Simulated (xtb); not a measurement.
## Geometry relaxation, with input and output: CH2FIO (part 1 of 3)

System: CH2FIO.
Method: GFN2-xTB (xtb 6.7.1).

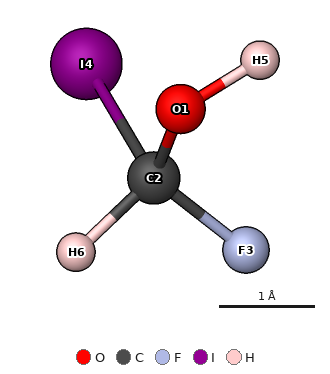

**Figure 1.** The structure as given in the input (ball-and-stick view, seen at a tilt; atoms are numbered from 1 in the order of the input). Bond lengths as drawn: C–F 1.32 Å, C–H 1.16 Å, C–I 2.20 Å, C–O 1.31 Å and H–O 1.00 Å.

**Input (struc.xyz)**
```
6

O      0.68075000     0.92834000    -0.01687000
C      0.11275000    -0.22769000     0.23012000
F      0.46248000    -1.24780000    -0.53798000
I     -2.07890000    -0.14196000     0.12121000
H      0.59184000     1.13357000    -0.98780000
H      0.38583000    -0.61631000     1.28302000
```

Command:
```bash
xtb struc.xyz --ohess vtight --gfn 2 | tee xtb.out
```

**The program's output**
```
* xtb version 6.7.1
   ID    Z sym.   atoms
    1    8 O      1
    2    6 C      2
    3    9 F      3
    4   53 I      4
    5    1 H      5, 6

           -------------------------------------------------
          |                Calculation Setup                |
           -------------------------------------------------

          program call               : xtb struc.xyz --ohess vtight --gfn 2
          coordinate file            : struc.xyz
          omp threads                :                     1

           -------------------------------------------------
          |                 G F N 2 - x T B                 |
           -------------------------------------------------

      * Hamiltonian:
        H0-scaling (s, p, d)           1.850000    2.230000    2.230000
        zeta-weighting                 0.500000
      * Dispersion:
        s8                             2.700000
        a1                             0.520000
        a2                             5.000000
        s9                             5.000000
      * Repulsion:
        kExp                           1.500000    1.000000
        rExp                           1.000000
      * Coulomb:
        alpha                          2.000000
        third order                    shell-resolved
        anisotropic                    true
        a3                             3.000000
        a5                             4.000000
        cn-shift                       1.200000
        cn-exp                         4.000000
        max-rad                        5.000000

          ...................................................
          :                      SETUP                      :
          :.................................................:
          :  # basis functions                  24          :
          :  # atomic orbitals                  23          :
          :  # shells                           11          :
          :  # electrons                        26          :
          :  max. iterations                   250          :
          :  Hamiltonian                  GFN2-xTB          :
          :  restarted?                      false          :
          :  GBSA solvation                  false          :
          :  PC potential                    false          :
          :  electronic temp.          300.0000000     K    :
          :  accuracy                    1.0000000          :
          :  -> integral cutoff          0.2500000E+02      :
          :  -> integral neglect         0.1000000E-07      :
          :  -> SCF convergence          0.1000000E-05 Eh   :
          :  -> wf. convergence          0.1000000E-03 e    :
          :  Broyden damping             0.4000000          :
          :  net charge                          0          :
          :  unpaired electrons                  0          :
          ...................................................

 iter      E             dE          RMSdq      gap      omega  full diag
   1    -15.7426203 -0.157426E+02  0.852E+00    5.71       0.0  T
   2    -15.7980226 -0.554023E-01  0.104E+01    4.44       1.0  T
   3    -15.7987501 -0.727449E-03  0.102E+01    4.45       1.0  T
   4    -15.8135273 -0.147772E-01  0.705E-01    4.52       1.0  T
   5    -15.8135436 -0.163166E-04  0.562E-01    4.54       1.0  T
   6    -15.8136551 -0.111524E-03  0.192E-01    4.51       1.0  T
   7    -15.8136663 -0.111860E-04  0.726E-02    4.51       1.0  T
   8    -15.8136684 -0.211321E-05  0.114E-02    4.51       3.6  T
   9    -15.8136686 -0.119008E-06  0.488E-03    4.51       8.4  T
  10    -15.8136686 -0.645158E-08  0.201E-03    4.51      20.3  T
  11    -15.8136686 -0.393930E-09  0.771E-04    4.51      53.0  T
  12    -15.8136686 -0.150870E-09  0.259E-04    4.51     157.4  T

   *** convergence criteria satisfied after 12 iterations ***

         #    Occupation            Energy/Eh            Energy/eV
      -------------------------------------------------------------
         1        2.0000           -0.8752351             -23.8164
       ...           ...                  ...                  ...
         7        2.0000           -0.6052602             -16.4700
         8        2.0000           -0.5656120             -15.3911
         9        2.0000           -0.5342183             -14.5368
        10        2.0000           -0.5213566             -14.1868
        11        2.0000           -0.4659643             -12.6795
        12        2.0000           -0.4263028             -11.6003
        13        2.0000           -0.4253768             -11.5751 (HOMO)
        14                         -0.2596904              -7.0665 (LUMO)
        15                         -0.0275953              -0.7509
        16                         -0.0045978              -0.1251
        17                          0.0081751               0.2225
        18                          0.0267127               0.7269
       ...                                ...                  ...
        23                          0.3140116               8.5447
      -------------------------------------------------------------
                  HL-Gap            0.1656865 Eh            4.5086 eV
             Fermi-level           -0.3425336 Eh           -9.3208 eV

 SCC (total)                   0 d,  0 h,  0 min,  0.009 sec
 SCC setup                      ...        0 min,  0.000 sec (  1.478%)
 Dispersion                     ...        0 min,  0.000 sec (  0.572%)
 classical contributions        ...        0 min,  0.000 sec (  0.230%)
 integral evaluation            ...        0 min,  0.001 sec ( 14.154%)
 iterations                     ...        0 min,  0.005 sec ( 55.740%)
 molecular gradient             ...        0 min,  0.002 sec ( 25.614%)
 printout                       ...        0 min,  0.000 sec (  1.943%)

         :::::::::::::::::::::::::::::::::::::::::::::::::::::
         ::                     SUMMARY                     ::
         :::::::::::::::::::::::::::::::::::::::::::::::::::::
         :: total energy             -15.758592020570 Eh    ::
         :: gradient norm              0.080409713210 Eh/a0 ::
         :: HOMO-LUMO gap              4.508558332535 eV    ::
         ::.................................................::
         :: SCC energy               -15.813668205632 Eh    ::
         :: -> isotropic ES            0.035395328950 Eh    ::
         :: -> anisotropic ES          0.002951722897 Eh    ::
         :: -> anisotropic XC         -0.007868967747 Eh    ::
         :: -> dispersion             -0.002929399973 Eh    ::
         :: repulsion energy           0.055076185063 Eh    ::
         :: add. restraining           0.000000000000 Eh    ::
         :: total charge              -0.000000000000 e     ::
         :::::::::::::::::::::::::::::::::::::::::::::::::::::

      -----------------------------------------------------------
     |                   =====================                   |
     |                        A N C O P T                        |
     |                   =====================                   |
     |               Approximate Normal Coordinate               |
     |                Rational Function Optimizer                |
      -----------------------------------------------------------
      -----------------------------------------------------------
     |                   =====================                   |
     |                        A N C O P T                        |
     |                   =====================                   |
     |               Approximate Normal Coordinate               |
     |                Rational Function Optimizer                |
      -----------------------------------------------------------

          ...................................................
          :                      SETUP                      :
          :.................................................:
          :   optimization level         verytight          :
          :   max. optcycles                   200          :
          :   ANC micro-cycles                  20          :
          :   degrees of freedom                12          :
          :.................................................:
          :   RF solver                   davidson          :
          :   write xtbopt.log                true          :
          :   linear?                        false          :
          :   energy convergence         0.1000000E-06 Eh   :
          :   grad. convergence          0.2000000E-03 Eh/α :
          :   maxmium RF displ.          1.0000000          :
          :   Hlow (freq-cutoff)         0.1000000E-01      :
          :   Hmax (freq-cutoff)         5.0000000          :
          :   S6 in model hess.         20.0000000          :
          ...................................................

generating ANC from exact Hessian ...
Using Lindh-Hessian (1995)
 Shifting diagonal of input Hessian by    3.9490251104945433E-003
 Lowest  eigenvalues of input Hessian
    0.000000    0.000000    0.000000    0.000000    0.000000    0.000000
    0.010000    0.018098    0.043968    0.074730    0.119770    0.144372
    0.205510    0.360756    0.781688    1.100944    1.415336    1.891208
 Highest eigenvalues
    0.205510    0.360756    0.781688    1.100944    1.415336    1.891208

........................................................................
.............................. CYCLE    1 ..............................
........................................................................

 iter      E             dE          RMSdq      gap      omega  full diag
   1    -15.8136686 -0.158137E+02  0.913E-05    4.51       0.0  T
   2    -15.8136686 -0.633982E-11  0.337E-05    4.51    1212.7  T
   3    -15.8136686 -0.181899E-11  0.204E-05    4.51    1999.7  T
     SCC iter.                  ...        0 min,  0.002 sec
     gradient                   ...        0 min,  0.002 sec
 * total energy  :   -15.7585920 Eh     change       -0.9087309E-10 Eh
   gradient norm :     0.0804087 Eh/α   predicted     0.0000000E+00 (-100.00%)
   displ. norm   :     0.1871454 α      lambda       -0.7541240E-02
   maximum displ.:     0.1106237 α      in ANC's #2, #6, #1, ...

........................................................................
.............................. CYCLE    2 ..............................
........................................................................

 iter      E             dE          RMSdq      gap      omega  full diag
   1    -15.8192906 -0.158193E+02  0.515E-01    4.24       0.0  T
   2    -15.8193324 -0.418565E-04  0.371E-01    4.27       1.0  T
   3    -15.8193365 -0.407944E-05  0.156E-01    4.25       1.0  T
   4    -15.8193532 -0.167080E-04  0.749E-02    4.27       1.0  T
   5    -15.8193548 -0.155680E-05  0.256E-02    4.27       1.6  T
   6    -15.8193549 -0.174535E-06  0.147E-02    4.27       2.8  T
   7    -15.8193551 -0.115240E-06  0.163E-03    4.27      25.0  T
   8    -15.8193551 -0.812078E-09  0.814E-04    4.27      50.1  T
   9    -15.8193551 -0.116472E-09  0.406E-04    4.27     100.5  T
     SCC iter.                  ...        0 min,  0.003 sec
     gradient                   ...        0 min,  0.002 sec
 * total energy  :   -15.7631996 Eh     change       -0.4607542E-02 Eh
   gradient norm :     0.0351379 Eh/α   predicted    -0.3902679E-02 ( -15.30%)
   displ. norm   :     0.2711250 α      lambda       -0.3776446E-02
   maximum displ.:     0.2471922 α      in ANC's #2, #6, #11, ...

........................................................................
.............................. CYCLE    3 ..............................
........................................................................

 iter      E             dE          RMSdq      gap      omega  full diag
   1    -15.8233241 -0.158233E+02  0.814E-01    4.18       0.0  T
   2    -15.8234222 -0.980969E-04  0.403E-01    4.23       1.0  T
   3    -15.8234335 -0.113448E-04  0.182E-01    4.20       1.0  T
   4    -15.8234510 -0.175088E-04  0.475E-02    4.22       1.0  T
   5    -15.8234518 -0.797104E-06  0.251E-02    4.21       1.6  T
   6    -15.8234521 -0.318598E-06  0.635E-03    4.22       6.4  T
   7    -15.8234522 -0.979709E-08  0.213E-03    4.22      19.1  T
   8    -15.8234522 -0.151712E-08  0.540E-04    4.22      75.5  T
   9    -15.8234522 -0.599947E-10  0.322E-04    4.22     126.9  T
     SCC iter.                  ...        0 min,  0.003 sec
     gradient                   ...        0 min,  0.004 sec
 * total energy  :   -15.7629103 Eh     change        0.2892527E-03 Eh
   gradient norm :     0.0272441 Eh/α   predicted    -0.2027027E-02 (-800.78%)
   displ. norm   :     0.2065640 α      lambda       -0.2901348E-02
   maximum displ.:     0.1699727 α      in ANC's #2, #1, #6, ...

........................................................................
.............................. CYCLE    4 ..............................
........................................................................

 iter      E             dE          RMSdq      gap      omega  full diag
   1    -15.8241328 -0.158241E+02  0.565E-01    4.41       0.0  T
   2    -15.8241486 -0.157862E-04  0.299E-01    4.40       1.0  T
   3    -15.8241491 -0.526961E-06  0.793E-02    4.41       1.0  T
   4    -15.8241532 -0.406513E-05  0.424E-02    4.41       1.0  T
   5    -15.8241534 -0.277727E-06  0.202E-02    4.40       2.0  T
   6    -15.8241536 -0.193057E-06  0.734E-03    4.41       5.6  T
   7    -15.8241536 -0.169501E-07  0.164E-03    4.40      24.9  T
   8    -15.8241537 -0.132033E-08  0.741E-04    4.40      55.1  T
   9    -15.8241537 -0.123743E-09  0.406E-04    4.40     100.6  T
     SCC iter.                  ...        0 min,  0.003 sec
     gradient                   ...        0 min,  0.002 sec
 * total energy  :   -15.7642283 Eh     change       -0.1317974E-02 Eh
   gradient norm :     0.0046809 Eh/α   predicted    -0.1512574E-02 (  14.77%)
   displ. norm   :     0.1660269 α      lambda       -0.4367175E-03
   maximum displ.:     0.1549712 α      in ANC's #1, #3, #2, ...

........................................................................
.............................. CYCLE    5 ..............................
........................................................................
```

Time and hardware: the xtb run behind this (6 atoms in its input) took 0.38 s of wall time on one thread of Intel Xeon at 2.5 GHz (Skylake/Cascade Lake). The host was shared, so the time is rough.
